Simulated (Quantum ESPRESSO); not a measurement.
# How bonds meet in 73SiO₂–27K₂O (mol %) glass

A 73SiO₂–27K₂O (mol %) glass at 2.30 g/cm³. 90 atoms were held at 4000 K as a melt, then quenched to 300 K at 50 K/ps, with the pair potential of Pedone and co-workers (2006); the structure is a snapshot at 300 K.

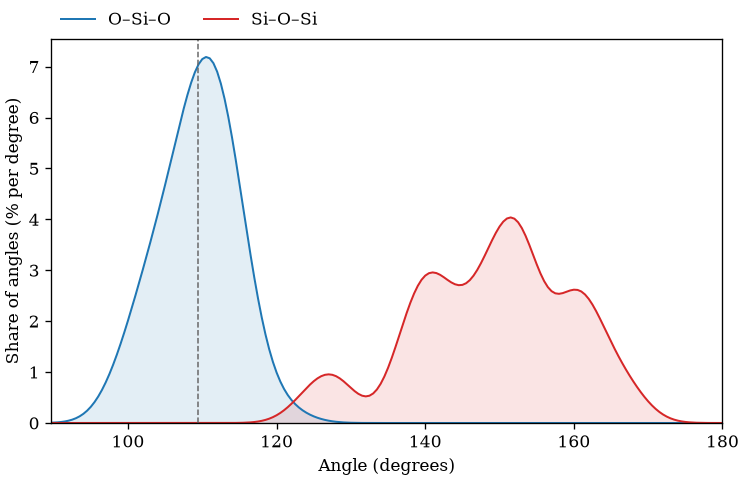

The O–Si–O angles average 109.4° with a standard deviation of 4.8°; every Si atom has four neighbours, and a regular tetrahedron has 109.5° (dashed). The Si–O–Si angles average 148.8° with a standard deviation of 10.5°. The order is thus within the units; the joints between them vary far more. The curves are smoothed by 3°.

Values given without a source come from calculations.

Measured cost: 5.1 min on 4 MPI ranks of Arm Neoverse V1, shared host (Quantum ESPRESSO's pw.x, SCF, PBE, K8Si11O26, 90 atoms, k-mesh 1×1×1).

[This study's Quantum ESPRESSO runs used version 7.5.]
